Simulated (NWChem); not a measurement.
# the pair MgNH3O···C3HN, step by step

We compute a single-point energy (singlet C3H4MgN2O, MP2/pcseg-1), then the energy (singlet MgNH3O, MP2/pcseg-1), then a single-point energy (singlet C3HN, MP2/pcseg-1), then the energy (singlet MgNH3O, MP2/pcseg-1), then the energy (singlet C3HN, MP2/pcseg-1) of C3H4MgN2O and its partners. 

The results are computed with NWChem 7.3.0.

**1. The system as given**

C3H4MgN2O has 11 atoms, charge 0, and is taken as a singlet. The two molecules were placed rigidly side by side, at 1.1 times their contact distance; the pair isn't optimised.

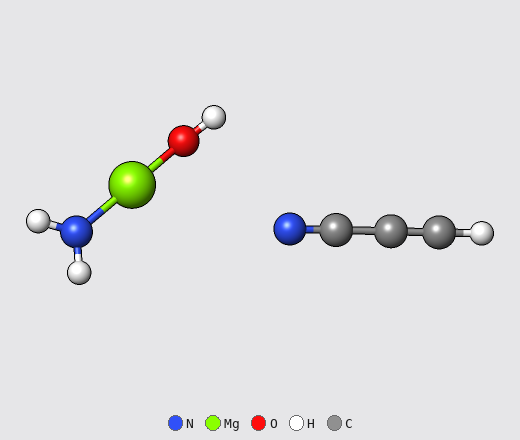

The structure, seen from a chosen angle (nitrogen blue, magnesium green, oxygen red, hydrogen white, carbon grey).

**2. The energy at MP2/pcseg-1 (run 1)**

c3h4mgn2o.nw reads:

```
START c3h4mgn2o
memory total 2200 mb

GEOMETRY units atomic noautosym nocenter noautoz
  N  -2.03886331  0.65097286 -1.79556107
  Mg  0.55365196 -0.24778089  0.46606315
  O   2.98459565 -1.22306854  2.54684059
  H  -1.81568666  1.24661453 -3.59231267
  H  -3.91177087  0.60183998 -1.44577277
  H   4.22803544 -1.02861572  3.82070497
  C   0.40292740 -3.62128217 14.72892226
  C   0.13883818 -3.14163189 12.52631418
  C  -0.16281880 -2.59686164 10.01547287
  N  -0.41793183 -2.13841408  7.89837490
  H   0.63876522 -4.04560128 16.68312584
END

BASIS spherical bse
  * library pcseg-1
END

SCF
  thresh 1e-08
  maxiter 80
  noprint "final vectors analysis"
END

MP2
  freeze core 7
  tight
END

TASK mp2 energy
```

Launch:

```bash
$ nwchem c3h4mgn2o.nw > c3h4mgn2o.out
```

Log:

```text
[...]
  functions       =   114
[...]
  wavefunction    = RHF
[...]
         Total SCF energy =   -499.154161630308
      One-electron energy =  -1152.359379883442
      Two-electron energy =    419.545624635476
 Nuclear repulsion energy =    233.659593617658
        Time for solution =     17.4s
[...]
          Total MP2 energy          -500.081072600761
[...]
```

It took 22 s on 1 thread of Intel Xeon Platinum 8375C at 2.90GHz (Ice Lake), shared host; peak memory 0.51 GiB.

**3. MgNH3O: a single-point energy at MP2/pcseg-1 (run 2)**

geom.nw reads:

```
START geom
TITLE "H3MgNO"
memory stack 880 mb heap 220 mb global 1100 mb

GEOMETRY units bohr noautosym nocenter noautoz
N     -2.03886331     0.65097286    -1.79556107
Mg     0.55365196    -0.24778089     0.46606315
O      2.98459565    -1.22306854     2.54684059
H     -1.81568666     1.24661453    -3.59231267
H     -3.91177087     0.60183998    -1.44577277
H      4.22803544    -1.02861572     3.82070497
END

BASIS spherical bse
* library pcseg-1
END

SCF
thresh 1e-08
maxiter 80
print low
END

MP2
freeze core 3
tight
END

TASK mp2 energy
```

Launch:

```bash
$ nwchem geom.nw > geom.out
```

Log:

```text
[...]
  functions       =    53
[...]
  wavefunction    = RHF
[...]
         Total SCF energy =   -330.654112092776
      One-electron energy =   -625.450328555169
      Two-electron energy =    211.993923608486
 Nuclear repulsion energy =     82.802292853907
        Time for solution =      3.0s
[...]
          Total MP2 energy          -331.049416520844
[...]
```

Wall time 4.5 s (1 thread of Intel Xeon Platinum 8375C at 2.90GHz (Ice Lake), shared host); peak memory 0.12 GiB.

**4. C3HN: a single-point energy at MP2/pcseg-1 (run 3)**

c3hn.nw reads:

```
start c3hn
title "C3HN"
memory 2200 mb
charge 0

geometry noautosym nocenter noautoz
C        0.213220      -1.916300       7.794210
C        0.073470      -1.662480       6.628640
C       -0.086160      -1.374200       5.299960
N       -0.221160      -1.131600       4.179640
H        0.338020      -2.140840       8.828330
end

basis spherical bse
* library pcseg-1
end

scf
thresh 1e-08
maxiter 80
noprint "final vectors analysis"
end

mp2
freeze core 4
tight
end

task mp2
```

Launch:

```bash
$ nwchem c3hn.nw > c3hn.out
```

Log:

```text
[...]
  functions       =    61
[...]
  wavefunction    = RHF
[...]
         Total SCF energy =   -168.500230161569
      One-electron energy =   -379.275549286095
      Two-electron energy =    133.525138533770
 Nuclear repulsion energy =     77.250180590756
        Time for solution =      3.0s
[...]
          Total MP2 energy          -169.030622594425
[...]
```

Wall time 4.2 s (1 thread of Intel Xeon Platinum 8375C at 2.90GHz (Ice Lake), shared host); peak memory 0.13 GiB.

**5. MgNH3O among ghost functions: the energy at MP2/pcseg-1 (with ghost functions) (run 4)**

a.nw reads:

```
start a
memory stack 880 mb heap 220 mb global 1100 mb
geometry noautosym nocenter noautoz
  N       -1.078920       0.344480      -0.950170
  Mg       0.292980      -0.131120       0.246630
  O        1.579380      -0.647220       1.347730
  H       -0.960820       0.659680      -1.900970
  H       -2.070020       0.318480      -0.765070
  H        2.237380      -0.544320       2.021830
  bqC      0.213220    -1.916300     7.794210
  bqC      0.073470    -1.662480     6.628640
  bqC     -0.086160    -1.374200     5.299960
  bqN     -0.221160    -1.131600     4.179640
  bqH      0.338020    -2.140840     8.828330
end
basis spherical bse
  N library pcseg-1
  Mg library pcseg-1
  O library pcseg-1
  H library pcseg-1
  bqC library C pcseg-1
  bqN library N pcseg-1
  bqH library H pcseg-1
end
scf
  singlet
  rhf
  thresh 1e-08
  maxiter 80
  print low
end
mp2
  freeze core 3
  tight
end
task mp2
```

Launch:

```bash
$ nwchem a.nw > a.out
```

Log:

```text
[...]
  functions       =   114
[...]
  wavefunction    = RHF
[...]
         Total SCF energy =   -330.655089639853
      One-electron energy =   -625.423922531915
      Two-electron energy =    211.966534067144
 Nuclear repulsion energy =     82.802298824918
        Time for solution =     10.8s
[...]
          Total MP2 energy          -331.051015396485
[...]
```

Run time: 15 s. Hardware: 1 thread of Intel Xeon Platinum 8375C at 2.90GHz (Ice Lake), shared host; peak memory 0.37 GiB.

**6. C3HN among ghost functions: the energy at MP2/pcseg-1 (with ghost functions) (run 5)**

run.nw reads:

```
start run
title "C3HN"
memory total 2200 mb

geometry noautosym nocenter noautoz
 C      0.213220    -1.916300     7.794210
 C      0.073470    -1.662480     6.628640
 C     -0.086160    -1.374200     5.299960
 N     -0.221160    -1.131600     4.179640
 H      0.338020    -2.140840     8.828330
 bqN     -1.078920     0.344480    -0.950170
 bqMg     0.292980    -0.131120     0.246630
 bqO      1.579380    -0.647220     1.347730
 bqH     -0.960820     0.659680    -1.900970
 bqH     -2.070020     0.318480    -0.765070
 bqH      2.237380    -0.544320     2.021830
end

basis "ao basis" spherical bse
 C library pcseg-1
 N library pcseg-1
 H library pcseg-1
 bqN library N pcseg-1
 bqMg library Mg pcseg-1
 bqO library O pcseg-1
 bqH library H pcseg-1
end

scf
 thresh 1e-08
 maxiter 80
 print low
end

mp2
 freeze core 4
 tight
end

task mp2 energy
```

Launch:

```bash
$ nwchem run.nw > run.out
```

Log:

```text
[...]
  functions       =   114
[...]
  wavefunction    = RHF
[...]
         Total SCF energy =   -168.500432584701
      One-electron energy =   -379.267998601326
      Two-electron energy =    133.517385425869
 Nuclear repulsion energy =     77.250180590756
        Time for solution =     12.9s
[...]
          Total MP2 energy          -169.031084477441
[...]
```

It took 17 s on 1 thread of Intel Xeon Platinum 8375C at 2.90GHz (Ice Lake), shared host; peak memory 0.31 GiB.

**7. What came out**

```
                                                                                                                  quantity          value
                                                                                          run 1, MP2/pcseg-1: total energy  -500.08107 Eh
                                                           run 1, MP2/pcseg-1: correlation energy (7 core orbitals frozen)     -926.9 mEh
                                                                                                      MgNH3O: total energy  -331.04942 Eh
                                                                       MgNH3O: correlation energy (3 core orbitals frozen)     -395.3 mEh
                                                                                                        C3HN: total energy  -169.03062 Eh
                                                                         C3HN: correlation energy (4 core orbitals frozen)     -530.4 mEh
                                                                                MgNH3O among ghost functions: total energy  -331.05102 Eh
                                                 MgNH3O among ghost functions: correlation energy (3 core orbitals frozen)     -395.9 mEh
                                                                                  C3HN among ghost functions: total energy  -169.03108 Eh
                                                   C3HN among ghost functions: correlation energy (4 core orbitals frozen)     -530.7 mEh
              interaction energy of the rigid parts MgNH3O and C3HN (parts in their own basis; closest atoms 3.32 Å apart)      -0.028 eV
interaction energy of the rigid parts MgNH3O and C3HN (parts in the whole basis, counterpoise; closest atoms 3.32 Å apart)       0.028 eV
```

The interaction energy of the rigid parts MgNH3O and C3HN (parts in their own basis; closest atoms 3.32 Å apart) is −0.03 eV (−2.7 kJ/mol). Without counterpoise this holds the superposition error of the basis. The interaction energy of the rigid parts MgNH3O and C3HN (parts in the whole basis, counterpoise; closest atoms 3.32 Å apart) is 0.03 eV (0.6 kcal/mol): the parts repel at this shape. The basis-set superposition error is 5.4 kJ/mol. It is larger than the uncorrected attraction, which is thus an artefact of the basis. Mulliken charges (run 1, MP2/pcseg-1) run from -1.08 on N1 to +1.54 on Mg2; they depend strongly on the basis. Mulliken charges (C3HN) run from -0.21 on N4 to +0.21 on C2.
